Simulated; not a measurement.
**Ba chain started as a zigzag: period, moment and channels by functional**

Wanted: the relaxed geometry and the open channels of the Ba chain started as a zigzag, by several methods.

Calculated with an electronic-structure code; DFT PBE, plane waves, PAW; relaxation of a chain's period, in the first sound run; inputs show where later runs differ.

In doubt: warnings of the run leave room for a lower electronic state, so energies may not be the lowest and differences between runs may mislead.

## Step 1: The structure

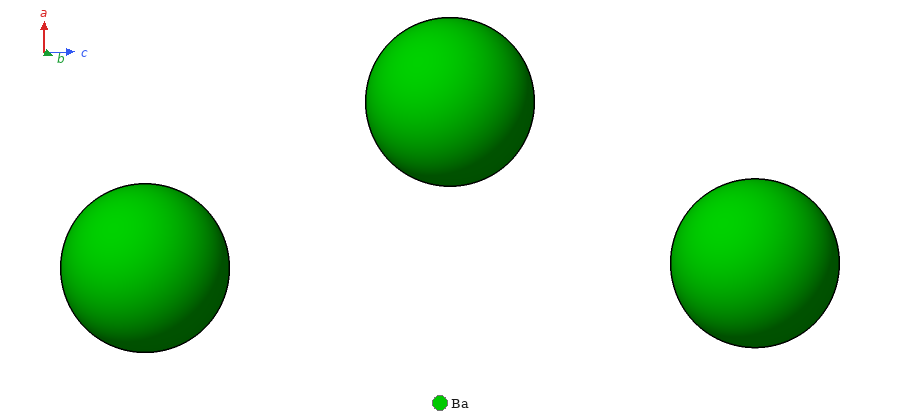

Start, viewed from the side, with the c axis across the page; barium green. Some periodic images of atoms are drawn too.

The cell holds 2 atoms: 2 Ba. Its edges and angles: a = 13.500 Å, b = 12.000 Å, c = 7.214 Å, α = 90.0°, β = 90.0°, γ = 90.0°. Vacuum lies along a and b. The structure's axis is c.

## Step 2: Relaxation of atoms and period, level PBE, cutoff 420 eV

Band widths follow the bond lengths, so the chain is relaxed first. The atoms and the third cell vector are free; the box across stays fixed as vacuum. Moments are seeded so that a magnetic state can form if it lies lower. A Fermi-Dirac smearing is set since the result may be a metal. The pressure printed is a third of the stress's trace over the whole box, vacuum included; only the stress along the axis is relaxed.

Contents of input.yaml:

```yaml
crystal:
  lattice:
    - [13.5, 0.0, 0.0]
    - [0.0, 12.0, 0.0]
    - [0.0, 0.0, 7.2136818337]
  atoms:
    - { symbol: Ba, position: [0.428970691, 0.5, 0.0], spin: 0.5 }
    - { symbol: Ba, position: [0.571029309, 0.5, 0.5], spin: 0.5 }
magnetization:
  spin_polarized: true
kpoints:
  mp_grid: { grid: [1, 1, 12] }
scf:
  occupations: { method: fermi_dirac, width: 0.05 }
hamiltonian:
  xc: pbe
relax:
  cell: { fix: [a, b, alpha, beta, gamma] }
  max_steps: 60
```

Command:

```sh
$ dft run input.yaml --threads 4 --pin off --max-ram 16384MiB --backend cpu --events-out ev --progress --plain --runs-dir out
```

Numbers of over 12 decimals in the logs are rounded to 6 here.

The log of the run:

```text
Engine: dft, aarch64-unknown-linux-gnu
Pseudopotentials: kind: paw
Pseudopotential: Ba, paw, valence charge 10, recommended cutoff 420 eV (normal), Ba.paw
Functional definition: PBE
  parameter kappa = 0.804
  parameter beta = 0.066725
  exchange = pbe_x(kappa = kappa, mu = beta*pi^2/3)
  correlation = pbe_c(beta = beta)
Crystal: 2 atoms, lattice volume = 1168.616 Å³
Basis set: ecut = 420 eV, 22853 PW (Γ), exchange–correlation on 192×162×100 points (8 copies of the dense FFT grid, shifted against one another)
Bands: 15, of which v1, the nominal top of the filled ones, is band 10 counted from 1 (9 counted from 0)
Symmetry: 8 space group operations
Space group: Pmma (ITA 51), of the structure as read, at distance tolerance 1.1e-4 Å
Magnetic group: BNS 51.289 (UNI 387), of the structure as read, at distance tolerance 1.1e-4 Å
k-points: 7 of 12
Non-local potential: Ba, projectors of the file, l = 0: 3, l = 1: 2, l = 2: 2, l = 3: 2
PAW form: soft (Blöchl's): semilocal exchange-correlation on the pseudo side does not see the compensation charge
PAW one-centre angular grid: Ba, 194 points (default); XC on 64 Gauss nodes
Initial density: superposition of atomic densities (neutral atoms: chi_scale 0, normalization atom)
Starting moments: Σ|m| = 1 μB on 2 of 2 sites
Initial wavefunctions: pseudopotential atomic-orbital guess
Functional: x = pbe(κ = 0.804, μ = 0.219515), c = pbe(β = 0.066725)
SCF iter   1: F=—  HF=-11896.519030 eV  |F-HF|=—  |Δ(HF+E_count)|=         —  Δρ=4.22e-3 (↑3.78e-3 ↓4.22e-3)  dr2=2.57e0  dr2_m=5.45e-2  M=0.544 μB ∫|m|=0.544 μB  β_m=0.30  ethr=3.10e-3  ⟨swp⟩=11.6  Hψ=2053  notcnv=0
preconditioner: auto → LDOS  [metal: Δε(μ)=0.014 eV  Ē_g=1.201 eV  σ=0.050 eV  W_gap=0.07  n_scr=54 (ndim 8)  ℏωp=2.2 eV  f_vac=0.648  D(μ)=8.64/eV (n_scr^D=38)]
spin=Collinear: LDOS preconditioning applied to the charge; magnetization (m = ρ↑ − ρ↓) channel mixes plain (no charge-response kernel on spin).
SCF iter   2: F=—  HF=-11896.309444 eV  |F-HF|=—  |Δ(HF+E_count)|=   2.10e-1  Δρ=3.08e-3 (↑2.86e-3 ↓3.08e-3)  dr2=1.60e0  dr2_m=2.68e-2  M=0.617 μB ∫|m|=0.617 μB  β_m=0.30  ethr=3.10e-3  ⟨swp⟩=1.2  Hψ=325  notcnv=0
SCF iter   3: F=—  HF=-11895.979324 eV  |F-HF|=—  |Δ(HF+E_count)|=   3.30e-1  Δρ=1.60e-3 (↑1.60e-3 ↓1.51e-3)  dr2=6.54e-2  dr2_m=1.35e-2  M=0.804 μB ∫|m|=0.804 μB  β_m=0.30  ethr=3.10e-3  ⟨swp⟩=4.6  Hψ=530  notcnv=0
SCF iter   4: F=—  HF=-11896.007070 eV  |F-HF|=—  |Δ(HF+E_count)|=   2.77e-2  Δρ=1.01e-3 (↑1.01e-3 ↓8.96e-4)  dr2=4.39e-2  dr2_m=7.11e-3  M=0.886 μB ∫|m|=0.886 μB  β_m=0.30  ethr=3.27e-4  ⟨swp⟩=3.7  Hψ=450  notcnv=0
SCF iter   5: F=—  HF=-11896.020702 eV  |F-HF|=—  |Δ(HF+E_count)|=   1.36e-2  Δρ=7.11e-4 (↑7.11e-4 ↓6.62e-4)  dr2=6.53e-3  dr2_m=4.18e-3  M=0.983 μB ∫|m|=0.984 μB  β_m=1.00  ethr=2.20e-4  ⟨swp⟩=3.0  Hψ=341  notcnv=0
SCF iter   6: F=—  HF=-11896.049940 eV  |F-HF|=—  |Δ(HF+E_count)|=   2.92e-2  Δρ=4.76e-4 (↑4.76e-4 ↓3.25e-4)  dr2=4.89e-3  dr2_m=1.41e-3  M=1.220 μB ∫|m|=1.226 μB  β_m=1.00  ethr=3.26e-5  ⟨swp⟩=2.9  Hψ=473  notcnv=0
SCF iter   7: F=—  HF=-11896.064430 eV  |F-HF|=—  |Δ(HF+E_count)|=   1.45e-2  Δρ=3.93e-4 (↑3.93e-4 ↓2.40e-4)  dr2=5.70e-3  dr2_m=6.81e-4  M=1.344 μB ∫|m|=1.363 μB  β_m=1.00  ethr=2.45e-5  ⟨swp⟩=3.1  Hψ=417  notcnv=0
SCF iter   8: F=—  HF=-11896.069745 eV  |F-HF|=—  |Δ(HF+E_count)|=   5.32e-3  Δρ=3.42e-4 (↑3.42e-4 ↓2.05e-4)  dr2=6.84e-3  dr2_m=3.23e-4  M=1.394 μB ∫|m|=1.430 μB  β_m=1.00  ethr=2.45e-5  ⟨swp⟩=2.0  Hψ=277  notcnv=0
SCF iter   9: F=—  HF=-11896.071163 eV  |F-HF|=—  |Δ(HF+E_count)|=   1.42e-3  Δρ=4.00e-4 (↑4.00e-4 ↓2.57e-4)  dr2=1.14e-2  dr2_m=2.18e-4  M=1.409 μB ∫|m|=1.461 μB  β_m=0.30  ethr=2.45e-5  ⟨swp⟩=2.0  Hψ=236  notcnv=0
Mixer restart at iter 9: flushing history
spin-set hold released at iteration 9 (site moments contracting): the magnetisation degrees of freedom join the quasi-Newton model from the next iteration; the mixer history was flushed
SCF iter  10: F=—  HF=-11896.072138 eV  |F-HF|=—  |Δ(HF+E_count)|=   9.74e-4  Δρ=3.34e-4 (↑3.34e-4 ↓2.15e-4)  dr2=8.37e-3  dr2_m=1.56e-4  M=1.414 μB ∫|m|=1.471 μB  β_m=0.41  ethr=2.45e-5  ⟨swp⟩=1.1  Hψ=220  notcnv=0
SCF iter  11: F=—  HF=-11896.073948 eV  |F-HF|=—  |Δ(HF+E_count)|=   1.81e-3  Δρ=1.26e-4 (↑1.26e-4 ↓9.51e-5)  dr2=1.46e-3  dr2_m=2.93e-5  M=1.424 μB ∫|m|=1.503 μB  β_m=0.65  ethr=2.45e-5  ⟨swp⟩=2.0  Hψ=276  notcnv=0
SCF iter  12: F=—  HF=-11896.074424 eV  |F-HF|=—  |Δ(HF+E_count)|=   4.76e-4  Δρ=3.34e-5 (↑3.34e-5 ↓2.73e-5)  dr2=2.32e-5  dr2_m=6.83e-6  M=1.425 μB ∫|m|=1.524 μB  β_m=0.82  ethr=7.31e-6  ⟨swp⟩=3.0  Hψ=406  notcnv=0
SCF iter  13: F=—  HF=-11896.074559 eV  |F-HF|=—  |Δ(HF+E_count)|=   1.35e-4  Δρ=1.76e-5 (↑1.76e-5 ↓1.24e-5)  dr2=6.19e-6  dr2_m=1.83e-6  M=1.422 μB ∫|m|=1.524 μB  β_m=0.91  ethr=1.16e-7  ⟨swp⟩=3.6  Hψ=475  notcnv=0
SCF iter  14: F=—  HF=-11896.074594 eV  |F-HF|=—  |Δ(HF+E_count)|=   3.49e-5  Δρ=7.08e-6 (↑7.08e-6 ↓5.86e-6)  dr2=2.32e-6  dr2_m=2.84e-7  M=1.421 μB ∫|m|=1.528 μB  β_m=0.96  ethr=3.10e-8  ⟨swp⟩=3.1  Hψ=424  notcnv=0
SCF iter  15: F=—  HF=-11896.074600 eV  |F-HF|=—  |Δ(HF+E_count)|=   5.80e-6  Δρ=3.64e-6 (↑3.64e-6 ↓2.63e-6)  dr2=3.88e-7  dr2_m=6.15e-8  M=1.420 μB ∫|m|=1.531 μB  β_m=0.98  ethr=1.16e-8  ⟨swp⟩=3.1  Hψ=422  notcnv=0
SCF iter  16: F=—  HF=-11896.074602 eV  |F-HF|=—  |Δ(HF+E_count)|=   1.74e-6  Δρ=1.85e-6 (↑1.85e-6 ↓8.23e-7)  dr2=1.16e-7  dr2_m=1.36e-8  M=1.420 μB ∫|m|=1.532 μB  β_m=0.99  ethr=1.94e-9  ⟨swp⟩=3.1  Hψ=443  notcnv=0
SCF iter  17: F=—  HF=-11896.074602 eV  |F-HF|=—  |Δ(HF+E_count)|=   1.88e-7  Δρ=6.95e-7 (↑6.95e-7 ↓6.84e-7)  dr2=1.12e-8  dr2_m=4.02e-9  M=1.420 μB ∫|m|=1.532 μB  β_m=0.99  ethr=5.00e-10  ⟨swp⟩=5.9  Hψ=743  notcnv=0
SCF iter  18: F=—  HF=-11896.074602 eV  |F-HF|=—  |Δ(HF+E_count)|=   4.08e-8  Δρ=3.80e-7 (↑3.25e-7 ↓3.80e-7)  dr2=2.01e-9  dr2_m=1.11e-9  M=1.419 μB ∫|m|=1.532 μB  β_m=1.00  ethr=5.58e-11  ⟨swp⟩=5.1  Hψ=623  notcnv=0
SCF iter  19: F=-11896.074602 eV  HF=-11896.074602 eV  |F-HF|=9.32e-9  |Δ(HF+E_count)|=   1.29e-8  Δρ=8.73e-8 (↑8.60e-8 ↓8.73e-8)  dr2=2.00e-10  dr2_m=6.42e-11  M=1.419 μB ∫|m|=1.532 μB  ethr=1.01e-11  ⟨swp⟩=4.6  Hψ=602  notcnv=0
SCF 1 converged in 19 iterations: F = -11896.074602 eV  dr2 = 2.00e-10
  greatest PAW one-centre occupation: 0.960 electrons in one spin orbital (limit 2), on the Ba atom at site 1 (counted from 0), in its partial waves of l = 0
[...]
relax step  12: F+E_penalty+E_count = -11896.92716774 eV  Δ(F+E_penalty+E_count) = +1.821e-2 eV  max|allowed force component| = 2.296e-1 eV/Å  Δτ_max = 0.0952 Å  P = +0.130 GPa  Ω = 695.943 Å³  energy of the carried Pulay correction = +4.078e-4 eV  fix = [a, b, alpha, beta, gamma]  (30 SCF iters, rejected (line search))
relax step  13: F+E_penalty+E_count = -11896.96223168 eV  Δ(F+E_penalty+E_count) = -1.685e-2 eV  max|allowed force component| = 4.930e-2 eV/Å  Δτ_max = 0.0089 Å  P = -0.015 GPa  Ω = 725.146 Å³  energy of the carried Pulay correction = +3.767e-4 eV  fix = [a, b, alpha, beta, gamma]  reactions: a -0.000, b -0.009 GPa  (23 SCF iters, accepted)
relax step  14: F+E_penalty+E_count = -11896.96534502 eV  Δ(F+E_penalty+E_count) = -3.113e-3 eV  max|allowed force component| = 4.125e-2 eV/Å  Δτ_max = 0.0605 Å  P = -0.022 GPa  Ω = 717.503 Å³  energy of the carried Pulay correction = +3.847e-4 eV  fix = [a, b, alpha, beta, gamma]  reactions: a -0.006, b -0.001 GPa  (45 SCF iters, accepted)
relax step  15: F+E_penalty+E_count = -11896.96837095 eV  Δ(F+E_penalty+E_count) = -3.026e-3 eV  max|allowed force component| = 3.819e-2 eV/Å  Δτ_max = 0.0503 Å  P = +0.018 GPa  Ω = 704.854 Å³  energy of the carried Pulay correction = +3.982e-4 eV  fix = [a, b, alpha, beta, gamma]  reactions: a +0.052, b +0.000 GPa  (13 SCF iters, accepted)
relax step  16: F+E_penalty+E_count = -11896.96909841 eV  Δ(F+E_penalty+E_count) = -7.275e-4 eV  max|allowed force component| = 8.097e-3 eV/Å  Δτ_max = 0.0249 Å  P = +0.006 GPa  Ω = 705.007 Å³  energy of the carried Pulay correction = +3.980e-4 eV  fix = [a, b, alpha, beta, gamma]  reactions: a +0.017, b +0.000 GPa  (10 SCF iters, accepted)
Basis set: ecut = 420 eV, 13791 PW (Γ), exchange–correlation on 192×162×60 points (8 copies of the dense FFT grid, shifted against one another)
Initial wavefunctions: pseudopotential atomic-orbital guess (no wavefunctions were taken with the density)
iter 1 solved again at ethr=2.23e-5 eV; its pass at ethr=3.10e-3 eV (dr2=4.46e-3 eV) is discarded
SCF iter   1: F=—  HF=-11896.968852 eV  |F-HF|=—  |Δ(HF+E_count)|=         —  Δρ=1.17e-5 (↑1.03e-5 ↓1.17e-5)  dr2=4.33e-7  dr2_m=1.24e-8  M=-1.518 μB ∫|m|=1.528 μB  β_m=0.30  ethr=2.23e-5  ⟨swp⟩=2.7  Hψ=2233  notcnv=0
eigensolver tolerance schedule: the retry pair's looser diagonalisation over-reported the residual by 10292.13 of it (diagonalisation noise at an unbounded share of the residual, at the tolerance the schedule requests for it); recorded, not acted on — ethr = c·dr2/N_el stays at c = 1.0e-1
preconditioner: auto → LDOS  [metal: Δε(μ)=0.050 eV  Ē_g=1.343 eV  σ=0.050 eV  W_gap=0.24  n_scr=32 (ndim 8)  ℏωp=2.8 eV  f_vac=0.611  D(μ)=5.60/eV (n_scr^D=20)]
spin=Collinear: LDOS preconditioning applied to the charge; magnetization (m = ρ↑ − ρ↓) channel mixes plain (no charge-response kernel on spin).
SCF iter   2: F=—  HF=-11896.968893 eV  |F-HF|=—  |Δ(HF+E_count)|=   4.09e-5  Δρ=8.14e-6 (↑7.32e-6 ↓8.14e-6)  dr2=1.94e-7  dr2_m=3.61e-9  M=-1.518 μB ∫|m|=1.528 μB  β_m=0.45  ethr=2.16e-9  ⟨swp⟩=4.1  Hψ=530  notcnv=0
SCF iter   3: F=—  HF=-11896.968894 eV  |F-HF|=—  |Δ(HF+E_count)|=   1.30e-6  Δρ=4.59e-6 (↑4.12e-6 ↓4.59e-6)  dr2=5.21e-8  dr2_m=1.21e-9  M=-1.518 μB ∫|m|=1.528 μB  β_m=0.70  ethr=9.72e-10  ⟨swp⟩=2.7  Hψ=348  notcnv=0
SCF iter   4: F=—  HF=-11896.968895 eV  |F-HF|=—  |Δ(HF+E_count)|=   5.83e-7  Δρ=1.50e-6 (↑1.33e-6 ↓1.50e-6)  dr2=8.37e-9  dr2_m=1.47e-10  M=-1.518 μB ∫|m|=1.528 μB  β_m=0.77  ethr=2.61e-10  ⟨swp⟩=2.4  Hψ=366  notcnv=0
SCF iter   5: F=—  HF=-11896.968895 eV  |F-HF|=—  |Δ(HF+E_count)|=   6.65e-8  Δρ=4.10e-7 (↑3.00e-7 ↓4.10e-7)  dr2=3.63e-9  dr2_m=7.84e-11  M=-1.518 μB ∫|m|=1.528 μB  β_m=0.61  ethr=4.18e-11  ⟨swp⟩=2.4  Hψ=366  notcnv=0
SCF iter   6: F=—  HF=-11896.968895 eV  |F-HF|=—  |Δ(HF+E_count)|=   2.44e-9  Δρ=2.08e-7 (↑1.11e-7 ↓2.08e-7)  dr2=1.38e-9  dr2_m=4.74e-11  M=-1.518 μB ∫|m|=1.528 μB  β_m=0.73  ethr=1.82e-11  ⟨swp⟩=2.0  Hψ=265  notcnv=0
SCF iter   7: F=—  HF=-11896.968895 eV  |F-HF|=—  |Δ(HF+E_count)|=   2.49e-9  Δρ=7.91e-8 (↑3.97e-8 ↓7.91e-8)  dr2=1.82e-10  dr2_m=7.80e-12  M=-1.518 μB ∫|m|=1.528 μB  β_m=0.86  ethr=6.91e-12  ⟨swp⟩=2.4  Hψ=295  notcnv=0
SCF iter   8: F=-11896.968895 eV  HF=-11896.968895 eV  |F-HF|=3.64e-12  |Δ(HF+E_count)|=  8.19e-11  Δρ=7.48e-9 (↑5.61e-9 ↓7.48e-9)  dr2=1.92e-12  dr2_m=8.10e-14  M=-1.518 μB ∫|m|=1.528 μB  ethr=1.00e-12  ⟨swp⟩=4.9  Hψ=1087  notcnv=0
SCF 17 converged in 8 iterations: F = -11896.968895 eV  dr2 = 1.92e-12
relax step  17: F+E_penalty+E_count = -11896.96889507 eV  Δ(F+E_penalty+E_count) = +2.033e-4 eV  max|allowed force component| = 8.130e-3 eV/Å  Δτ_max = 0.0000 Å  P = +0.006 GPa  Ω = 705.007 Å³  fix = [a, b, alpha, beta, gamma]  reactions: a +0.016, b +0.000 GPa  stress off target by 9.89e-5 GPa on what of the cell is left free  SCF on the basis re-selected at this cell (its energy is not comparable with the rows above)  (8 SCF iters)
basis re-selected at this cell: Δ(F+E_penalty+E_count) = +2.033e-4 eV, ΔP = -0.000 GPa vs the last step (what re-selecting the basis moved, of the pressure what is left beyond the Pulay correction that the steps carried, after the strain that the cell walked since its last selection, with what the two solves' SCF thresholds leave and, on support functions, any second-order correction that the steps lacked; it is no measure of the basis error at this ecutwfc). The dense FFT grid was sized anew with the basis: this SCF ran on 96×81×30 points, the steps before it on 96×81×50, so part of this shift can come from that change (see relax.cell in the input reference). [rest of the remark cut]
SCF converged after 8 iterations
Magnetization: -1.5181 μB (9.2410 up, 10.7590 down)
Absolute magnetization: 1.5293 μB (∫|ρ↑−ρ↓|, with the PAW one-centre terms)
Spin contamination: 0.0290 ħ² per cell (⟨S²⟩ above its minimum at these occupations)
Per-site moments (μB) at R_I (Å): [(-0.327726, 1.738686), (-0.327726, 1.738686)]
Free energy (F): -11896.968895 eV
Harris-Foulkes:  -11896.968895 eV  (|F-HF|=3.64e-12)
Internal energy: -11896.923762 eV  (E = F + TS)
E sigma→0 (E₀):  -11896.946329 eV
Entropy (-TS):   -0.045133 eV (-22.566 meV/atom)
Fermi energy:    -0.709882 eV
--- Per-component energies (eV) ---
  E_band       = -313.388148
  E_kinetic    = 331.355416
  E_local      = -2315.095771  (includes V_loc(G=0)·N_el)
  E_nonlocal   = 114.247924
  E_hartree    = 945.998381
  E_xc         = -330.958372
  E_vxc        = -264.369621  (∫ρ·V_xc dr)
  E_paw        = -10451.643949  (= ΣΔE_a)
  E_vpaw       = -71.522810  (= ΣTr[D̂ρ^β])
  E_aug_tail   = -0.000004  (compensation charges beyond the density's cutoff)
  E_ewald      = -190.827388
  E_smearing   = -0.045133  (= −TS)
  E_closure    = 0.000000  (closes the sum)
  Σ components = -11896.968895   (vs F -11896.968895, Δ=0.00e0)
--- Forces (eV/Å), atoms counted from 1 ---
  atom   1  Ba     0.00812992    -0.00000000    -0.00000000
  atom   2  Ba    -0.00812992     0.00000000     0.00000000
  max |Σ_I F_I| component: 0.00e0 eV/Å
--- Stress (GPa, compression-positive) ---
        0.016491      -0.000000      -0.000000
       -0.000000       0.000203       0.000000
       -0.000000       0.000000       0.000099
  P = ⅓ Tr σ = 0.0056 GPa (0.056 kbar)
--- Relaxed structure (16 steps of the walk, 15 accepted, 1 SCFs on fresh bases) ---
  F+E_penalty+E_count = -11896.96889507 eV   max|allowed force component| = 8.130e-3 eV/Å   (the final SCF, on the basis selected at the relaxed cell)
  cell:  # Å, volume = 705.0071 Å³
    - [13.5, 0.0, 0.0]
    - [0.0, 12.0, 0.0]
    - [0.0, 0.0, 4.351896]
  atoms:
    - { symbol: Ba, position: [0.366300, 0.500000, 0.0] }
    - { symbol: Ba, position: [0.633700, 0.500000, 0.500000] }
```

It took 4.1 min on 4 threads of Arm Neoverse V2, shared host; peak memory 1.5 GiB.

Relaxation path:

| step | energy less that of the first step (eV) | largest force component (eV/Å) | pressure (GPa) | volume (Å³) |
| --- | --- | --- | --- | --- |
| 1 | 0.0000 | 0.1744 | 0.02 | 1168.62 |
| 2 | -0.0154 | 0.1586 | 0.02 | 1164.17 |
| 3 | -0.0647 | 0.0978 | -0.01 | 1155.56 |
| 4 | -0.1025 | 0.0339 | -0.05 | 1136.96 |
| 5 | -0.1481 | 0.0807 | -0.10 | 1093.36 |
| 6 | -0.2376 | 0.0758 | -0.12 | 1036.76 |
| 7 | -0.3527 | 0.0625 | -0.14 | 980.98 |
| 8 | -0.4912 | 0.0576 | -0.15 | 924.19 |
| 9 | -0.6385 | 0.0694 | -0.15 | 867.22 |
| 10 | -0.7777 | 0.0157 | -0.10 | 810.27 |
| 11 | -0.8708 | 0.0431 | -0.05 | 751.84 |
| 12 | -0.8526 | 0.2296 | 0.13 | 695.94 |
| 13 | -0.8876 | 0.0493 | -0.02 | 725.15 |
| 14 | -0.8907 | 0.0413 | -0.02 | 717.50 |
| 15 | -0.8938 | 0.0382 | 0.02 | 704.85 |
| 16 | -0.8945 | 0.0081 | 0.01 | 705.01 |
| 17* | -0.8943 | 0.0081 | 0.01 | 705.01 |

Relaxation steps marked * repeat the geometry before them on a plane-wave basis chosen anew for their cell, so energy and pressure can jump there. Relaxation step 12 was tried and not accepted.

The run keeps the 8 symmetry operations that it works with, so distortions that break them were not tested.

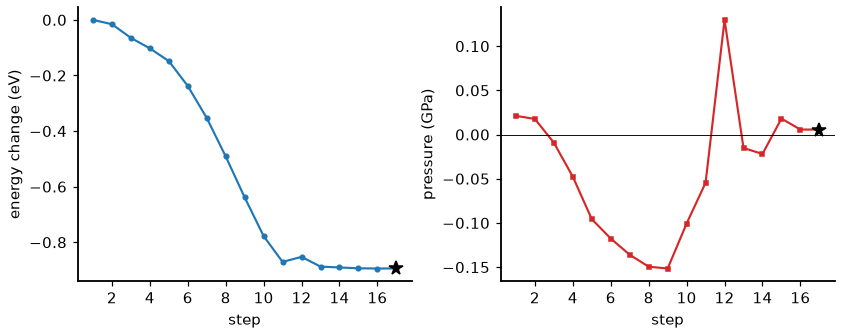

Energy and pressure along the relaxation. Stars mark steps on a basis chosen anew.

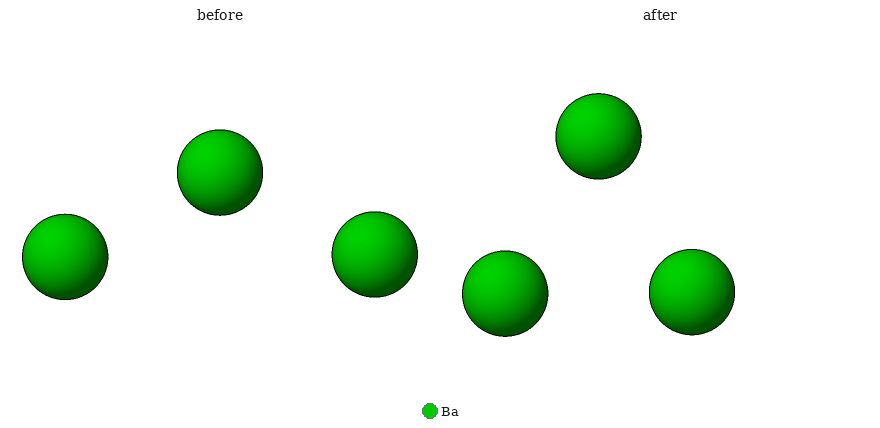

Before and after, at one scale.

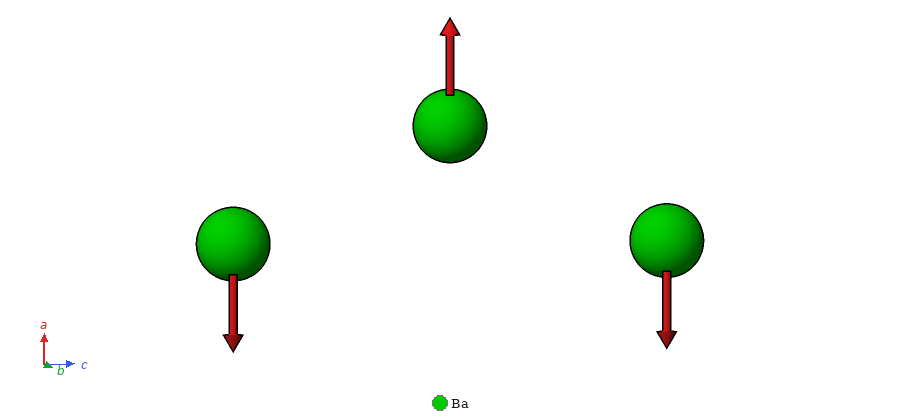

Displacements in the relaxation, exaggerated, measured against the changing cell; the longest in the cell stands for 0.85 Å. Some periodic images of atoms are drawn too.

| cell as run | before | after | change |
| --- | --- | --- | --- |
| c (Å) | 7.214 | 4.352 | -39.7 % |

The atoms that moved most (Å, along periodic axes as changes of fractional coordinates times the final cell, across vacuum about the mean position):

| atom | dx | dy | dz | length |
| --- | --- | --- | --- | --- |
| Ba1 | -0.846 | 0.000 | 0.000 | 0.846 |
| Ba2 | 0.846 | 0.000 | 0.000 | 0.846 |

The relaxed structure:

```xyz
2
Lattice="13.5000 0.0000 0.0000 0.0000 12.0000 0.0000 0.0000 0.0000 4.3519" Properties=species:S:1:pos:R:3
Ba    4.9450    6.0000    0.0000
Ba    8.5550    6.0000    2.1759
```

This step gave:

```yaml
energy_at_zero_smearing: -11896.9463 eV
total_moment: -1.518 μB
absolute_moment: 1.529 μB
cell_length_along_the_wire: 4.352 Å
```

[end of part 1 of 4]

[Logs are printed without paths, hosts, clocks, repeated set-up lines and the standing remarks that a program may print on its own settings, such as how far it seeks lower states.]

[Hosts, paths, dates, database ids (printed as entryN), source tags and the programs' standing remarks are cut or masked in the printed files.]
